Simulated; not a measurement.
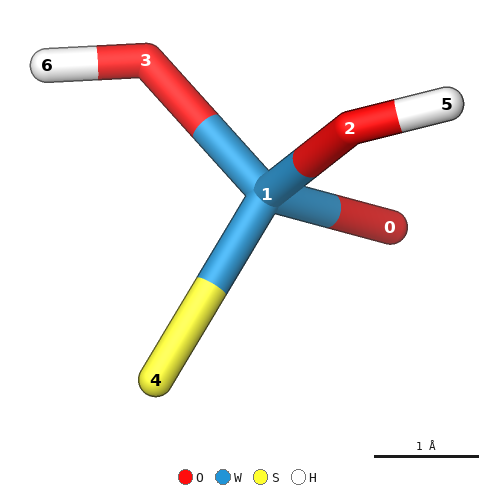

The structure as it stands in the input. Atoms are numbered from 0, in the order of the input.

Input file:

```yaml
crystal:
  periodic: [false, false, false]
  atoms:
    - {symbol: O, position_ang: [-1.205038, -1.425184, 0.516099]}
    - {symbol: W, position_ang: [-0.313773, -0.044914, 0.091900]}
    - {symbol: O, position_ang: [1.138481, 0.146647, 1.262845]}
    - {symbol: O, position_ang: [0.289336, -0.265952, -1.668814]}
    - {symbol: S, position_ang: [-1.559784, 1.684880, 0.230764]}
    - {symbol: H, position_ang: [1.400674, -0.516083, 1.906661]}
    - {symbol: H, position_ang: [0.250113, 0.420607, -2.339455]}
basis:
  gaussian: {orbitals: def2-SVP}
magnetization: {spin_polarized: true, initial_magnetization: 0}
hamiltonian: {xc: {name: PBE}, dispersion: d3bj}
md: {timestep: 2 fs, n_steps: 20, ensemble: nve, temperature: 300, initial_velocities: maxwell_boltzmann, seed: 16}
```

It was started with:

```sh
dft run in.yaml --threads 4 --pin off --events-out ev --progress --plain --max-ram 10444MiB
```

Output (its end):

```
mean field -18822.20933315 eV, -691.7034348415 hartree, gradient 1.2e-5 eV, S^2 0.000000; 1 other end points of the search recorded, 0 dependent functions left out
the calculation of the forces begins
reference -18822.20939754 eV, -691.7034372079 hartree; 28, 28 occupied and 74, 74 virtual orbitals, 1057 factors
md step    20: t =    40.00 fs  T =   116.9 K  F+E_penalty+E_count = -18822.38130950 eV  E_kin = 0.075546 eV  conserved = -18822.30576386 eV  (35 SCF iters, 19 dispersion substeps)
Total energy: -18822.38137390 eV, -691.7097572224 hartree
Atom 0 at    -1.309239    -1.364157     0.482423 Å, force    -0.884276    -1.714456     0.586842 eV/Å
Atom 1 at    -0.302768    -0.068018     0.102100 Å, force     0.967631     3.120100    -1.153188 eV/Å
Atom 2 at     1.231719     0.160556     1.248091 Å, force    -0.775487    -0.267171    -1.007384 eV/Å
Atom 3 at     0.276811    -0.189439    -1.720999 Å, force    -0.111820    -0.848162     1.206140 eV/Å
Atom 4 at    -1.602931     1.714814     0.213404 Å, force     0.804820    -0.946543     0.078029 eV/Å
Atom 5 at     1.193565     0.231458     2.204768 Å, force     0.076281     0.012533     0.813890 eV/Å
Atom 6 at     0.195192     0.531005    -2.348786 Å, force    -0.077148     0.643699    -0.524329 eV/Å
Dipole moment:     0.461977     0.133925     0.014407 e Å
```

The run converged.

Time and hardware: the run behind this (7 atoms in its input) took 41 s of wall time on 4 threads of Arm Neoverse V1. The host was shared, so the time is rough. The program was a development build.
